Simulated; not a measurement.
# Molecular dynamics of AlNH4Cl2 (part 1 of 3)

- system: AlNH4Cl2
- method: RHF/def2-SVP

It belongs to a series of runs on one base structure; here: dynamics from the highest image of the converged band. Figures and captions count atoms from 1; the log counts them from 0 in places.

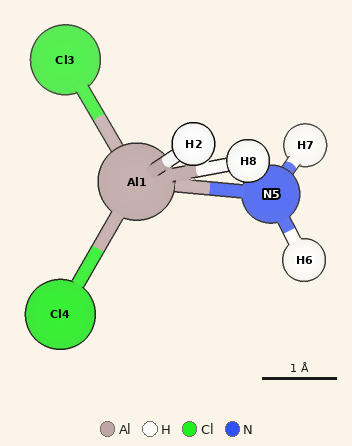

The structure as given in the input (ball-and-stick view, seen at a tilt; atoms are numbered from 1 in the order of the input). Sticks mark near contacts.

### Results in brief

| quantity | value |
| --- | --- |
| outcome | finished |
| mean temperature over the second half | 1447 K |
| trajectory | 200 steps, 100 fs |
| ensemble | nve |
| temperature in the input | 300.0 K |
| time step | 0.5 fs |
| potential energy (last step) | −33128.4955 eV |
| mean-field energy (last step) | −33128.4955 eV |
| largest force (length of the vector) (last step) | 6.901 eV/Å |
| hardware | 1 thread of Arm Neoverse V2, 24 GiB of memory available, shared host |
| wall time | 4.1 min |
| peak memory | 0.16 GiB |

So short a trajectory is not equilibrated.

### The input
```yaml
crystal:
  periodic: [false, false, false]
  atoms:
    - { symbol: Al, position_ang: [0.057265, -0.417228, -0.055829] }
    - { symbol: H, position_ang: [-0.159649, 0.06122, 1.650478] }
    - { symbol: Cl, position_ang: [1.926404, 0.277395, -0.732977] }
    - { symbol: Cl, position_ang: [-1.703662, 0.022314, -1.121847] }
    - { symbol: "N", position_ang: [0.083152, -2.067008, 0.827751] }
    - { symbol: H, position_ang: [-0.687491, -2.712597, 0.781321] }
    - { symbol: H, position_ang: [0.941455, -2.577412, 0.956399] }
    - { symbol: H, position_ang: [-0.089473, -0.932785, 1.647403] }
basis:
  gaussian: { orbitals: def2-SVP }
hamiltonian:
  xc: hf
md:
  timestep: 0.5
  n_steps: 200
  ensemble: nve
  temperature: 300.0
  initial_velocities: maxwell_boltzmann
  seed: 5376
```

Run as:
```bash
dft run input.yaml --threads 1 --pin off --max-ram 2048MiB --backend cpu --events-out ev --progress --plain --runs-dir out
```

### Log
```
Engine: dft, aarch64-unknown-linux-gnu
Functional definition: HF
  exchange = exact_x
  correlation = 0
892 factors; integrals over basis functions are off by at most 3.0e-4 eV
mean field evaluation 1: about -33125.0042 eV, gradient 3.0e1 eV
mean field evaluation 2: about -33125.0436 eV, gradient 3.0e1 eV
mean field evaluation 4: about -33127.3237 eV, gradient 2.6e0 eV
mean field evaluation 8: about -33127.3495 eV, gradient 1.0e-1 eV
mean field -33127.34952992 eV, -1217.4076407007 hartree, gradient 7.5e-5 eV, S^2 0.000000; 0 other end points of the search recorded, 0 dependent functions left out
the calculation of the forces begins
reference -33127.34952992 eV, -1217.4076407007 hartree; 29, 29 occupied and 59, 59 virtual orbitals, 892 factors
md step     0: t =     0.00 fs  T =   300.0 K  F+E_penalty+E_count = -33127.34952992 eV  E_kin = 0.232668 eV  conserved = -33127.11686192 eV  (35 SCF iters)
these checks for a lower state are left out or cut short: starts, cluster_reference, orbital_swaps, neighbouring_geometries, increment
892 factors; integrals over basis functions are off by at most 3.1e-4 eV
mean field evaluation 16: about -33127.3439 eV, gradient 3.9e-3 eV
mean field -33127.34386862 eV, -1217.4074326518 hartree, gradient 2.0e-5 eV, S^2 0.000000; 0 other end points of the search recorded, 0 dependent functions left out
the calculation of the forces begins
reference -33127.34386862 eV, -1217.4074326518 hartree; 29, 29 occupied and 59, 59 virtual orbitals, 892 factors
md step     1: t =     0.50 fs  T =   292.9 K  F+E_penalty+E_count = -33127.34386862 eV  E_kin = 0.227195 eV  conserved = -33127.11667352 eV  (27 SCF iters)
[... from here on the SCF iterations and repeated set-up lines of each step are left out, up to the last step ...]
md step     2: t =     1.00 fs  T =   274.4 K  F+E_penalty+E_count = -33127.32907624 eV  E_kin = 0.212803 eV  conserved = -33127.11627283 eV  (27 SCF iters)
md step     3: t =     1.50 fs  T =   252.1 K  F+E_penalty+E_count = -33127.31134282 eV  E_kin = 0.195509 eV  conserved = -33127.11583412 eV  (27 SCF iters)
md step     4: t =     2.00 fs  T =   234.7 K  F+E_penalty+E_count = -33127.29756130 eV  E_kin = 0.182057 eV  conserved = -33127.11550381 eV  (27 SCF iters)
md step     5: t =     2.50 fs  T =   229.0 K  F+E_penalty+E_count = -33127.29298186 eV  E_kin = 0.177618 eV  conserved = -33127.11536368 eV  (26 SCF iters)
md step     6: t =     3.00 fs  T =   237.8 K  F+E_penalty+E_count = -33127.29988092 eV  E_kin = 0.184462 eV  conserved = -33127.11541933 eV  (27 SCF iters)
md step     7: t =     3.50 fs  T =   260.3 K  F+E_penalty+E_count = -33127.31746446 eV  E_kin = 0.201860 eV  conserved = -33127.11560463 eV  (27 SCF iters)
md step     8: t =     4.00 fs  T =   292.9 K  F+E_penalty+E_count = -33127.34295049 eV  E_kin = 0.227156 eV  conserved = -33127.11579493 eV  (34 SCF iters)
md step     9: t =     4.50 fs  T =   332.4 K  F+E_penalty+E_count = -33127.37359512 eV  E_kin = 0.257761 eV  conserved = -33127.11583423 eV  (34 SCF iters)
md step    10: t =     5.00 fs  T =   378.5 K  F+E_penalty+E_count = -33127.40917386 eV  E_kin = 0.293579 eV  conserved = -33127.11559494 eV  (33 SCF iters)
md step    11: t =     5.50 fs  T =   436.9 K  F+E_penalty+E_count = -33127.45392319 eV  E_kin = 0.338839 eV  conserved = -33127.11508395 eV  (33 SCF iters)
md step    12: t =     6.00 fs  T =   518.1 K  F+E_penalty+E_count = -33127.51634683 eV  E_kin = 0.401801 eV  conserved = -33127.11454593 eV  (32 SCF iters)
md step    13: t =     6.50 fs  T =   633.1 K  F+E_penalty+E_count = -33127.60548372 eV  E_kin = 0.491037 eV  conserved = -33127.11444666 eV  (33 SCF iters)
md step    14: t =     7.00 fs  T =   785.0 K  F+E_penalty+E_count = -33127.72408269 eV  E_kin = 0.608819 eV  conserved = -33127.11526381 eV  (33 SCF iters)
md step    15: t =     7.50 fs  T =   960.2 K  F+E_penalty+E_count = -33127.86187527 eV  E_kin = 0.744712 eV  conserved = -33127.11716372 eV  (32 SCF iters)
md step    16: t =     8.00 fs  T =  1126.9 K  F+E_penalty+E_count = -33127.99367616 eV  E_kin = 0.873989 eV  conserved = -33127.11968766 eV  (32 SCF iters)
md step    17: t =     8.50 fs  T =  1244.6 K  F+E_penalty+E_count = -33128.08681777 eV  E_kin = 0.965300 eV  conserved = -33127.12151740 eV  (32 SCF iters)
md step    18: t =     9.00 fs  T =  1289.0 K  F+E_penalty+E_count = -33128.12053048 eV  E_kin = 0.999699 eV  conserved = -33127.12083107 eV  (32 SCF iters)
md step    19: t =     9.50 fs  T =  1280.6 K  F+E_penalty+E_count = -33128.11035642 eV  E_kin = 0.993155 eV  conserved = -33127.11720105 eV  (32 SCF iters)
md step    20: t =    10.00 fs  T =  1285.3 K  F+E_penalty+E_count = -33128.11054361 eV  E_kin = 0.996824 eV  conserved = -33127.11371939 eV  (32 SCF iters)
md step    21: t =    10.50 fs  T =  1360.8 K  F+E_penalty+E_count = -33128.16980486 eV  E_kin = 1.055389 eV  conserved = -33127.11441538 eV  (32 SCF iters)
md step    22: t =    11.00 fs  T =  1495.4 K  F+E_penalty+E_count = -33128.27832796 eV  E_kin = 1.159768 eV  conserved = -33127.11855991 eV  (34 SCF iters)
md step    23: t =    11.50 fs  T =  1618.9 K  F+E_penalty+E_count = -33128.37745729 eV  E_kin = 1.255554 eV  conserved = -33127.12190279 eV  (32 SCF iters)
md step    24: t =    12.00 fs  T =  1669.2 K  F+E_penalty+E_count = -33128.41692709 eV  E_kin = 1.294577 eV  conserved = -33127.12234994 eV  (32 SCF iters)
md step    25: t =    12.50 fs  T =  1632.4 K  F+E_penalty+E_count = -33128.38680098 eV  E_kin = 1.266025 eV  conserved = -33127.12077613 eV  (32 SCF iters)
md step    26: t =    13.00 fs  T =  1533.8 K  F+E_penalty+E_count = -33128.30822816 eV  E_kin = 1.189587 eV  conserved = -33127.11864101 eV  (31 SCF iters)
md step    27: t =    13.50 fs  T =  1413.5 K  F+E_penalty+E_count = -33128.21295552 eV  E_kin = 1.096226 eV  conserved = -33127.11672927 eV  (32 SCF iters)
md step    28: t =    14.00 fs  T =  1309.5 K  F+E_penalty+E_count = -33128.13084846 eV  E_kin = 1.015602 eV  conserved = -33127.11524599 eV  (32 SCF iters)
md step    29: t =    14.50 fs  T =  1252.6 K  F+E_penalty+E_count = -33128.08569793 eV  E_kin = 0.971468 eV  conserved = -33127.11423043 eV  (32 SCF iters)
md step    30: t =    15.00 fs  T =  1263.6 K  F+E_penalty+E_count = -33128.09381052 eV  E_kin = 0.980006 eV  conserved = -33127.11380444 eV  (31 SCF iters)
md step    31: t =    15.50 fs  T =  1350.8 K  F+E_penalty+E_count = -33128.16177625 eV  E_kin = 1.047592 eV  conserved = -33127.11418471 eV  (32 SCF iters)
md step    32: t =    16.00 fs  T =  1505.6 K  F+E_penalty+E_count = -33128.28320809 eV  E_kin = 1.167661 eV  conserved = -33127.11554733 eV  (31 SCF iters)
md step    33: t =    16.50 fs  T =  1700.1 K  F+E_penalty+E_count = -33128.43639381 eV  E_kin = 1.318492 eV  conserved = -33127.11790224 eV  (31 SCF iters)
md step    34: t =    17.00 fs  T =  1887.5 K  F+E_penalty+E_count = -33128.58483240 eV  E_kin = 1.463837 eV  conserved = -33127.12099585 eV  (32 SCF iters)
md step    35: t =    17.50 fs  T =  2009.4 K  F+E_penalty+E_count = -33128.68242657 eV  E_kin = 1.558383 eV  conserved = -33127.12404391 eV  (31 SCF iters)
md step    36: t =    18.00 fs  T =  2014.1 K  F+E_penalty+E_count = -33128.68732528 eV  E_kin = 1.562045 eV  conserved = -33127.12528031 eV  (31 SCF iters)
md step    37: t =    18.50 fs  T =  1891.6 K  F+E_penalty+E_count = -33128.58942569 eV  E_kin = 1.467032 eV  conserved = -33127.12239331 eV  (31 SCF iters)
md step    38: t =    19.00 fs  T =  1709.1 K  F+E_penalty+E_count = -33128.44115145 eV  E_kin = 1.325487 eV  conserved = -33127.11566451 eV  (32 SCF iters)
md step    39: t =    19.50 fs  T =  1592.4 K  F+E_penalty+E_count = -33128.34595126 eV  E_kin = 1.235031 eV  conserved = -33127.11092051 eV  (31 SCF iters)
md step    40: t =    20.00 fs  T =  1624.0 K  F+E_penalty+E_count = -33128.37308995 eV  E_kin = 1.259541 eV  conserved = -33127.11354919 eV  (31 SCF iters)
md step    41: t =    20.50 fs  T =  1759.8 K  F+E_penalty+E_count = -33128.48496822 eV  E_kin = 1.364840 eV  conserved = -33127.12012848 eV  (31 SCF iters)
md step    42: t =    21.00 fs  T =  1880.7 K  F+E_penalty+E_count = -33128.58263744 eV  E_kin = 1.458599 eV  conserved = -33127.12403818 eV  (32 SCF iters)
md step    43: t =    21.50 fs  T =  1903.0 K  F+E_penalty+E_count = -33128.59957934 eV  E_kin = 1.475871 eV  conserved = -33127.12370842 eV  (32 SCF iters)
md step    44: t =    22.00 fs  T =  1818.5 K  F+E_penalty+E_count = -33128.53154310 eV  E_kin = 1.410359 eV  conserved = -33127.12118387 eV  (34 SCF iters)
md step    45: t =    22.50 fs  T =  1667.3 K  F+E_penalty+E_count = -33128.41141354 eV  E_kin = 1.293063 eV  conserved = -33127.11835063 eV  (32 SCF iters)
md step    46: t =    23.00 fs  T =  1502.0 K  F+E_penalty+E_count = -33128.28085654 eV  E_kin = 1.164889 eV  conserved = -33127.11596779 eV  (31 SCF iters)
md step    47: t =    23.50 fs  T =  1370.0 K  F+E_penalty+E_count = -33128.17675520 eV  E_kin = 1.062534 eV  conserved = -33127.11422115 eV  (32 SCF iters)
md step    48: t =    24.00 fs  T =  1306.6 K  F+E_penalty+E_count = -33128.12660537 eV  E_kin = 1.013339 eV  conserved = -33127.11326624 eV  (31 SCF iters)
md step    49: t =    24.50 fs  T =  1330.6 K  F+E_penalty+E_count = -33128.14527701 eV  E_kin = 1.031932 eV  conserved = -33127.11334462 eV  (31 SCF iters)
md step    50: t =    25.00 fs  T =  1439.7 K  F+E_penalty+E_count = -33128.23118632 eV  E_kin = 1.116561 eV  conserved = -33127.11462566 eV  (30 SCF iters)
md step    51: t =    25.50 fs  T =  1607.7 K  F+E_penalty+E_count = -33128.36395568 eV  E_kin = 1.246886 eV  conserved = -33127.11706968 eV  (32 SCF iters)
md step    52: t =    26.00 fs  T =  1786.1 K  F+E_penalty+E_count = -33128.50561859 eV  E_kin = 1.385230 eV  conserved = -33127.12038850 eV  (32 SCF iters)
md step    53: t =    26.50 fs  T =  1911.6 K  F+E_penalty+E_count = -33128.60639769 eV  E_kin = 1.482589 eV  conserved = -33127.12380889 eV  (32 SCF iters)
md step    54: t =    27.00 fs  T =  1925.3 K  F+E_penalty+E_count = -33128.61873010 eV  E_kin = 1.493218 eV  conserved = -33127.12551200 eV  (31 SCF iters)
md step    55: t =    27.50 fs  T =  1809.3 K  F+E_penalty+E_count = -33128.52610580 eV  E_kin = 1.403225 eV  conserved = -33127.12288054 eV  (31 SCF iters)
md step    56: t =    28.00 fs  T =  1628.0 K  F+E_penalty+E_count = -33128.37846381 eV  E_kin = 1.262643 eV  conserved = -33127.11582044 eV  (32 SCF iters)
md step    57: t =    28.50 fs  T =  1514.4 K  F+E_penalty+E_count = -33128.28501407 eV  E_kin = 1.174493 eV  conserved = -33127.11052134 eV  (32 SCF iters)
md step    58: t =    29.00 fs  T =  1559.8 K  F+E_penalty+E_count = -33128.32294874 eV  E_kin = 1.209687 eV  conserved = -33127.11326199 eV  (32 SCF iters)
md step    59: t =    29.50 fs  T =  1718.1 K  F+E_penalty+E_count = -33128.45295814 eV  E_kin = 1.332522 eV  conserved = -33127.12043611 eV  (32 SCF iters)
md step    60: t =    30.00 fs  T =  1859.9 K  F+E_penalty+E_count = -33128.56705679 eV  E_kin = 1.442458 eV  conserved = -33127.12459840 eV  (32 SCF iters)
md step    61: t =    30.50 fs  T =  1895.0 K  F+E_penalty+E_count = -33128.59374726 eV  E_kin = 1.469710 eV  conserved = -33127.12403761 eV  (32 SCF iters)
md step    62: t =    31.00 fs  T =  1817.9 K  F+E_penalty+E_count = -33128.53096613 eV  E_kin = 1.409877 eV  conserved = -33127.12108934 eV  (32 SCF iters)
md step    63: t =    31.50 fs  T =  1675.4 K  F+E_penalty+E_count = -33128.41724190 eV  E_kin = 1.299369 eV  conserved = -33127.11787281 eV  (32 SCF iters)
md step    64: t =    32.00 fs  T =  1527.1 K  F+E_penalty+E_count = -33128.29963638 eV  E_kin = 1.184330 eV  conserved = -33127.11530671 eV  (32 SCF iters)
md step    65: t =    32.50 fs  T =  1423.2 K  F+E_penalty+E_count = -33128.21751651 eV  E_kin = 1.103812 eV  conserved = -33127.11370406 eV  (32 SCF iters)
md step    66: t =    33.00 fs  T =  1396.2 K  F+E_penalty+E_count = -33128.19604290 eV  E_kin = 1.082840 eV  conserved = -33127.11320274 eV  (34 SCF iters)
md step    67: t =    33.50 fs  T =  1456.3 K  F+E_penalty+E_count = -33128.24326380 eV  E_kin = 1.129461 eV  conserved = -33127.11380231 eV  (33 SCF iters)
md step    68: t =    34.00 fs  T =  1591.7 K  F+E_penalty+E_count = -33128.34983242 eV  E_kin = 1.234481 eV  conserved = -33127.11535180 eV  (32 SCF iters)
md step    69: t =    34.50 fs  T =  1771.2 K  F+E_penalty+E_count = -33128.49132604 eV  E_kin = 1.373667 eV  conserved = -33127.11765864 eV  (32 SCF iters)
md step    70: t =    35.00 fs  T =  1948.5 K  F+E_penalty+E_count = -33128.63172883 eV  E_kin = 1.511199 eV  conserved = -33127.12052938 eV  (32 SCF iters)
md step    71: t =    35.50 fs  T =  2068.7 K  F+E_penalty+E_count = -33128.72786048 eV  E_kin = 1.604429 eV  conserved = -33127.12343119 eV  (32 SCF iters)
md step    72: t =    36.00 fs  T =  2082.2 K  F+E_penalty+E_count = -33128.73969281 eV  E_kin = 1.614835 eV  conserved = -33127.12485745 eV  (32 SCF iters)
md step    73: t =    36.50 fs  T =  1975.2 K  F+E_penalty+E_count = -33128.65438899 eV  E_kin = 1.531900 eV  conserved = -33127.12248928 eV  (32 SCF iters)
md step    74: t =    37.00 fs  T =  1807.2 K  F+E_penalty+E_count = -33128.51772766 eV  E_kin = 1.401629 eV  conserved = -33127.11609838 eV  (32 SCF iters)
md step    75: t =    37.50 fs  T =  1700.2 K  F+E_penalty+E_count = -33128.42964313 eV  E_kin = 1.318589 eV  conserved = -33127.11105433 eV  (32 SCF iters)
md step    76: t =    38.00 fs  T =  1741.5 K  F+E_penalty+E_count = -33128.46398843 eV  E_kin = 1.350638 eV  conserved = -33127.11334996 eV  (33 SCF iters)
md step    77: t =    38.50 fs  T =  1891.6 K  F+E_penalty+E_count = -33128.58735433 eV  E_kin = 1.467063 eV  conserved = -33127.12029153 eV  (31 SCF iters)
md step    78: t =    39.00 fs  T =  2024.9 K  F+E_penalty+E_count = -33128.69528022 eV  E_kin = 1.570443 eV  conserved = -33127.12483728 eV  (33 SCF iters)
md step    79: t =    39.50 fs  T =  2046.0 K  F+E_penalty+E_count = -33128.71158522 eV  E_kin = 1.586834 eV  conserved = -33127.12475092 eV  (32 SCF iters)
md step    80: t =    40.00 fs  T =  1941.6 K  F+E_penalty+E_count = -33128.62782360 eV  E_kin = 1.505864 eV  conserved = -33127.12195988 eV  (32 SCF iters)
md step    81: t =    40.50 fs  T =  1755.9 K  F+E_penalty+E_count = -33128.48040975 eV  E_kin = 1.361810 eV  conserved = -33127.11859980 eV  (32 SCF iters)
md step    82: t =    41.00 fs  T =  1551.0 K  F+E_penalty+E_count = -33128.31870129 eV  E_kin = 1.202929 eV  conserved = -33127.11577192 eV  (32 SCF iters)
md step    83: t =    41.50 fs  T =  1382.6 K  F+E_penalty+E_count = -33128.18621525 eV  E_kin = 1.072297 eV  conserved = -33127.11391786 eV  (32 SCF iters)
md step    84: t =    42.00 fs  T =  1288.1 K  F+E_penalty+E_count = -33128.11217528 eV  E_kin = 0.998989 eV  conserved = -33127.11318670 eV  (34 SCF iters)
md step    85: t =    42.50 fs  T =  1282.7 K  F+E_penalty+E_count = -33128.10834112 eV  E_kin = 0.994809 eV  conserved = -33127.11353241 eV  (26 SCF iters)
md step    86: t =    43.00 fs  T =  1359.7 K  F+E_penalty+E_count = -33128.16933042 eV  E_kin = 1.054538 eV  conserved = -33127.11479214 eV  (32 SCF iters)
md step    87: t =    43.50 fs  T =  1493.5 K  F+E_penalty+E_count = -33128.27509121 eV  E_kin = 1.158264 eV  conserved = -33127.11682689 eV  (32 SCF iters)
md step    88: t =    44.00 fs  T =  1642.7 K  F+E_penalty+E_count = -33128.39356252 eV  E_kin = 1.274024 eV  conserved = -33127.11953850 eV  (35 SCF iters)
md step    89: t =    44.50 fs  T =  1754.8 K  F+E_penalty+E_count = -33128.48350414 eV  E_kin = 1.360963 eV  conserved = -33127.12254162 eV  (32 SCF iters)
md step    90: t =    45.00 fs  T =  1776.6 K  F+E_penalty+E_count = -33128.50238956 eV  E_kin = 1.377858 eV  conserved = -33127.12453187 eV  (32 SCF iters)
md step    91: t =    45.50 fs  T =  1682.0 K  F+E_penalty+E_count = -33128.42768063 eV  E_kin = 1.304507 eV  conserved = -33127.12317406 eV  (32 SCF iters)
md step    92: t =    46.00 fs  T =  1511.4 K  F+E_penalty+E_count = -33128.28960107 eV  E_kin = 1.172164 eV  conserved = -33127.11743689 eV  (31 SCF iters)
md step    93: t =    46.50 fs  T =  1376.4 K  F+E_penalty+E_count = -33128.17907531 eV  E_kin = 1.067496 eV  conserved = -33127.11157919 eV  (31 SCF iters)
md step    94: t =    47.00 fs  T =  1379.2 K  F+E_penalty+E_count = -33128.18195816 eV  E_kin = 1.069669 eV  conserved = -33127.11228868 eV  (32 SCF iters)
md step    95: t =    47.50 fs  T =  1507.3 K  F+E_penalty+E_count = -33128.28776588 eV  E_kin = 1.169019 eV  conserved = -33127.11874708 eV  (32 SCF iters)
md step    96: t =    48.00 fs  T =  1646.1 K  F+E_penalty+E_count = -33128.40060784 eV  E_kin = 1.276626 eV  conserved = -33127.12398194 eV  (32 SCF iters)
md step    97: t =    48.50 fs  T =  1690.2 K  F+E_penalty+E_count = -33128.43554348 eV  E_kin = 1.310849 eV  conserved = -33127.12469452 eV  (32 SCF iters)
md step    98: t =    49.00 fs  T =  1611.2 K  F+E_penalty+E_count = -33128.37191167 eV  E_kin = 1.249548 eV  conserved = -33127.12236391 eV  (32 SCF iters)
md step    99: t =    49.50 fs  T =  1442.5 K  F+E_penalty+E_count = -33128.23798983 eV  E_kin = 1.118770 eV  conserved = -33127.11922028 eV  (32 SCF iters)
md step   100: t =    50.00 fs  T =  1240.6 K  F+E_penalty+E_count = -33128.07869083 eV  E_kin = 0.962181 eV  conserved = -33127.11651020 eV  (32 SCF iters)
md step   101: t =    50.50 fs  T =  1057.6 K  F+E_penalty+E_count = -33127.93496808 eV  E_kin = 0.820252 eV  conserved = -33127.11471605 eV  (32 SCF iters)
md step   102: t =    51.00 fs  T =   929.5 K  F+E_penalty+E_count = -33127.83481990 eV  E_kin = 0.720884 eV  conserved = -33127.11393613 eV  (33 SCF iters)
md step   103: t =    51.50 fs  T =   872.6 K  F+E_penalty+E_count = -33127.79082301 eV  E_kin = 0.676778 eV  conserved = -33127.11404454 eV  (33 SCF iters)
md step   104: t =    52.00 fs  T =   885.3 K  F+E_penalty+E_count = -33127.80147975 eV  E_kin = 0.686628 eV  conserved = -33127.11485203 eV  (33 SCF iters)
```
